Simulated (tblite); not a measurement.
**Geometry relaxation of P$_{2}$**

- system: P$_{2}$ (Phosphorus diatomic), SMILES P#P
- method: GFN2-xTB geometry optimisation, gas phase (tblite 0.8.0)

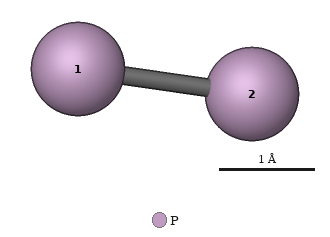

*The structure as given in the input (ball-and-stick view, seen at a tilt; atoms are numbered from 1 in the order of the input).*

Bond lengths as drawn: P–P 1.92 Å.

### Results in brief

| quantity | value |
| --- | --- |
| outcome | converged |
| total energy | −136.2236 eV |
| hardware | 1 CPU thread, shared host |
| peak memory | 0.17 GiB |

### The input
```
{"job": {"xc": "GFN2-xTB", "basis": "xTB", "kind": "relax"}, "charge": 0, "multiplicity": 1}
P      0.967500    -0.012200    -0.010600
P     -0.956500     0.017300    -0.046000
```

The first line tells a small driver script what to run in tblite; the rest is the geometry in Å.

Launched with:
```bash
OMP_NUM_THREADS=1 python <driver script> task.json out
```

### Log
```
step      E/eV     max force
  0    -136.22329    0.158
  1    -136.22354    0.053
  2    -136.22356    0.001
```

### Trajectory as extended XYZ (Å, eV, eV/Å), 3 frames, from step=0 to step=2
```
2
Properties=species:S:1:pos:R:3:forces:R:3 step=0 energy=-136.22329
P     0.9675   -0.0122   -0.0106   -0.1580   0.0020  -0.0030
P    -0.9565    0.0173   -0.0460    0.1580  -0.0020   0.0030
2
Properties=species:S:1:pos:R:3:forces:R:3 step=1 energy=-136.22354
P     0.9652   -0.0122   -0.0106    0.0530  -0.0010   0.0010
P    -0.9542    0.0173   -0.0460   -0.0530   0.0010  -0.0010
2
Properties=species:S:1:pos:R:3:forces:R:3 step=2 energy=-136.22356
P     0.9658   -0.0122   -0.0106   -0.0010   0.0000   0.0000
P    -0.9548    0.0173   -0.0460    0.0010   0.0000   0.0000
```

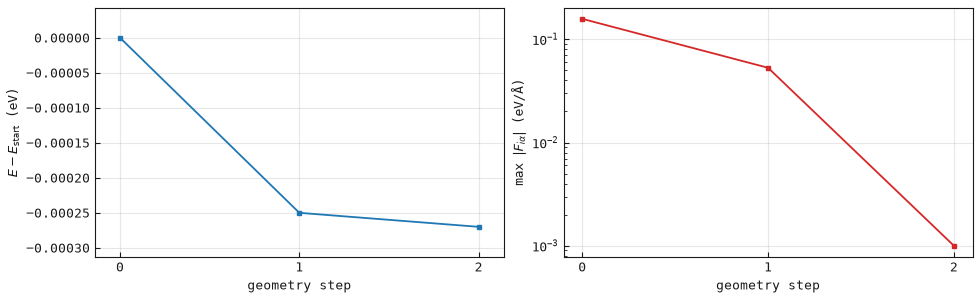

*Progress of the relaxation, step by step (steps are counted from 0).*

The atoms keep their places after the best rigid fit (all moves are under 0.005 Å). After 2 geometry steps the energy has fallen by next to nothing (0.0 eV). Largest force component: 0.16 eV/Å at the start, 0.001 eV/Å at the end.

Cost: the GFN2-xTB geometry optimisation behind this (2 atoms in its input) needed 0.06 s on one thread of Arm Neoverse N1. The machine was shared, so the time is rough.
